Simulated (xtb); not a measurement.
# Energy and gradient calculation of C2H5Al

C2H5Al (AlH2(vinyl)), computed with GFN-FF (xtb 6.7.1).

The geometry comes from this level: GFN2-xTB.

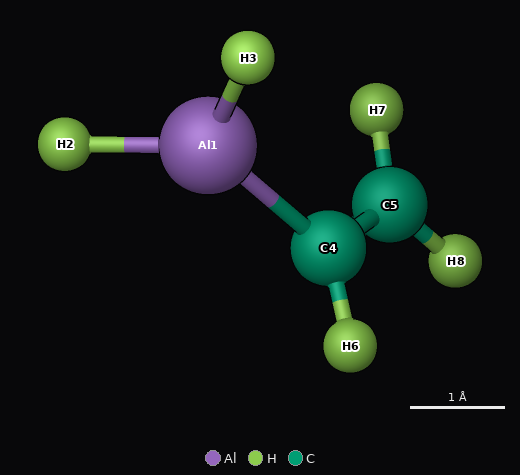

Figure 1. The structure as given in the input (ball-and-stick view, seen at a tilt; atoms are numbered from 1 in the order of the input). Sticks mark near contacts. Bond lengths as drawn: Al–C 1.98 Å, Al–H 1.55 Å, C–C 1.34 Å and C–H 1.08 to 1.10 Å.

The input (in.coord):
```
$coord angs
     0.7578800     1.2432100    -0.4127000  Al
     2.3056200     1.3307900    -0.3727100  H
     0.0675100     2.6319300    -0.4260900  H
    -0.2363200    -0.4704000    -0.4325000  C
    -0.6831700    -1.0723000     0.6781000  C
    -0.4646700    -1.0056600    -1.3621800  H
    -0.5225500    -0.6463700     1.6594700  H
    -1.2242900    -2.0111900     0.6686100  H
$end
```

Hardware: 1 thread of Intel Xeon (Sapphire Rapids), 288 GiB of memory available, shared host.

Command:
```bash
xtb --gfnff -c 0 --grad -P 1 -- in.coord > in.out
```

Log:
```
* xtb version 6.7.1
   ID    Z sym.   atoms
    1   13 Al     1
    2    1 H      2, 3, 6-8
    3    6 C      4, 5

           -------------------------------------------------
          |                Calculation Setup                |
           -------------------------------------------------

          program call               : xtb --gfnff -c 0 --grad -P 1 -- in.coord
          coordinate file            : in.coord
          omp threads                :                     1

          ==================== Thresholds ====================
          CN  :   150.00000
          rep :   500.00000
          disp:  2500.00000
          HB1 :   250.00000
          HB2 :   450.00000

          Pauling EN used:
          Z : 1  EN :  2.20
          Z : 6  EN :  2.55
          Z :13  EN :  1.61
          electric field strengths (au): 0.000

           -------------------------------------------------
          |           Force Field Initialization            |
           -------------------------------------------------

          distances ...
          ----------------------------------------
          generating topology and atomic info file ...
          pair mat ...
          computing topology distances matrix with Floyd-Warshall algo ...
          making topology EEQ charges ...
          #fragments for EEQ constrain: 1
          ----------------------------------------
          generating topology and atomic info file ...
          pair mat ...
          computing topology distances matrix with Floyd-Warshall algo ...
          making topology EEQ charges ...
          #fragments for EEQ constrain: 1
          rings ...
          # BATM   24
          # H in HB   5

  atom   neighbors  erfCN metchar sp-hybrid imet pi  qest     coordinates
    1  Al      3    2.78   0.10         2    1    0   0.076    1.432186    2.349326   -0.779890
    2  H       1    0.96   0.01         0    0    0  -0.014    4.356990    2.514829   -0.704320
    3  H       1    0.96   0.01         0    0    0  -0.014    0.127575    4.973627   -0.805193
    4  C       3    2.78   0.00         2    0    1  -0.061   -0.446580   -0.888927   -0.817307
    5  C       3    2.81   0.00         2    0    1  -0.061   -1.291004   -2.026353    1.281423
    6  H       1    0.97   0.00         0    0    0   0.024   -0.878099   -1.900422   -2.574147
    7  H       1    0.97   0.00         0    0    0   0.025   -0.987476   -1.221462    3.135944
    8  H       1    0.97   0.00         0    0    0   0.025   -2.313573   -3.800598    1.263490

          #atoms :   8
          #bonds :   7
          #angl  :   9
          #tors  :   10
          #nmol  :   1
          #optfrag :   1
           -------------------------------------------------
          |                   G F N - F F                   |
          |          A general generic force-field          |
          |                  Version 1.0.3                  |
           -------------------------------------------------
          Number of HB bonds (bound hydrogen)     30
          Number of HB bonds (unbound hydrogen)   0
          Number of XB bonds                      0

 E+G (total)                   0 d,  0 h,  0 min,  0.000 sec
 distance/D3 list               ...        0 min,  0.000 sec (  0.753%)
 non bonded repulsion           ...        0 min,  0.000 sec ( 15.430%)
 dCN                            ...        0 min,  0.000 sec (  3.413%)
 EEQ energy and q               ...        0 min,  0.000 sec ( 10.236%)
 D3                             ...        0 min,  0.000 sec ( 11.073%)
 EEQ gradient                   ...        0 min,  0.000 sec (  2.352%)
 bonds                          ...        0 min,  0.000 sec (  6.629%)
 bend and torsion               ...        0 min,  0.000 sec (  8.982%)
 bonded ATM                     ...        0 min,  0.000 sec (  4.427%)
 HB/XB (incl list setup)        ...        0 min,  0.000 sec ( 31.044%)

         :::::::::::::::::::::::::::::::::::::::::::::::::::::
         ::                     SUMMARY                     ::
         :::::::::::::::::::::::::::::::::::::::::::::::::::::
         :: total energy              -1.027224925275 Eh    ::
         :: gradient norm              0.047888922825 Eh/a0 ::
         ::.................................................::
         :: bond energy               -1.065761217281 Eh    ::
         :: angle energy               0.001041383495 Eh    ::
         :: torsion energy             0.000106653823 Eh    ::
         :: repulsion energy           0.043778313937 Eh    ::
         :: electrostat energy        -0.003872442838 Eh    ::
         :: dispersion energy         -0.002511113718 Eh    ::
         :: HB energy                  0.000000000000 Eh    ::
         :: XB energy                  0.000000000000 Eh    ::
         :: bonded atm energy         -0.000006502692 Eh    ::
         :: external energy            0.000000000000 Eh    ::
         :: add. restraining           0.000000000000 Eh    ::
         :: total charge               0.000000000000 e     ::
         :::::::::::::::::::::::::::::::::::::::::::::::::::::

           -------------------------------------------------
          |                Property Printout                |
           -------------------------------------------------

molecular dipole:
                 x           y           z       tot (Debye)
 q only:        0.038       0.062      -0.020       0.192

           -------------------------------------------------
          | TOTAL ENERGY               -1.027224925275 Eh   |
          | GRADIENT NORM               0.047888922825 Eh/α |
           -------------------------------------------------
########################################################################
[WARNING] Runtime exception occurred
-1- gfnff_setup: Could not read topology file.
########################################################################

------------------------------------------------------------------------
------------------------------------------------------------------------
 total:
 *  cpu-time:     0 d,  0 h,  0 min,  0.003 sec
 * ratio c/w:     0.999 speedup
 SCF:
 *  cpu-time:     0 d,  0 h,  0 min,  0.000 sec
 * ratio c/w:     0.998 speedup
```

Results in brief:

```tsv
quantity	value
outcome	converged
total energy	−1.027225 hartree
dispersion energy	−0.002511 hartree
largest force	1.344 eV/Å
dipole moment	0.19 D
peak memory	0.07 GiB
```
